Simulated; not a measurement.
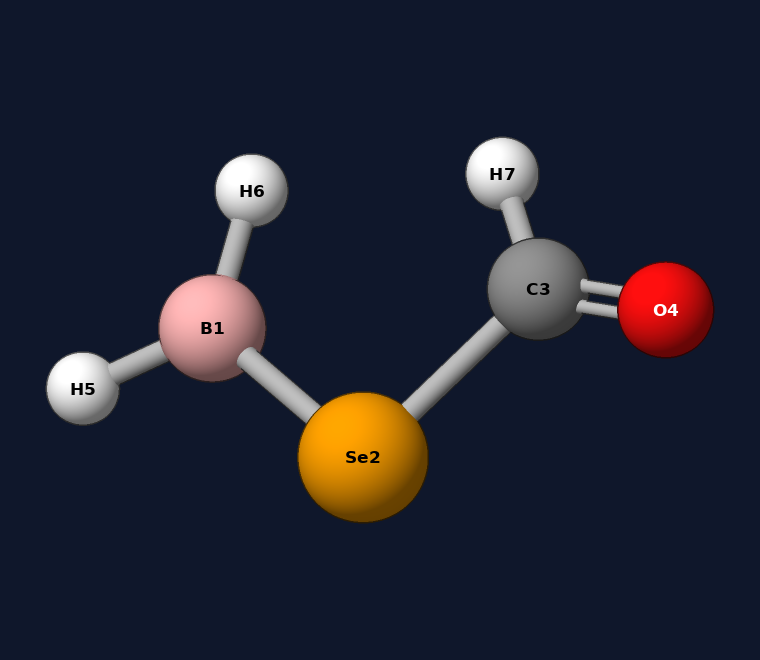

The questions are on Mulliken charges. The geometry was computed by an optimisation with PBE0-D4/def2-TZVP. Method: RKS B3LYP-D4/def2-TZVPP.

Question: Which atom carries the highest charge (most positive or least negative)?

Answer: Se2 (0.10 e).

Question: And the lowest?

Answer: O4 (−0.20 e).

List the Mulliken charges.

```tsv
atom	value (e)
B1	−0.17
Se2	0.10
C3	0.07
O4	−0.20
H5	0.06
H6	0.05
H7	0.09
```

Mulliken values depend strongly on the basis set and can even reverse the polarity of a bond.

The B3LYP-D4/def2-TZVPP single point behind this (7 atoms in its input) took 5 s of wall time on 2 threads of Arm Neoverse V1. The host was shared, and the program was a development build.
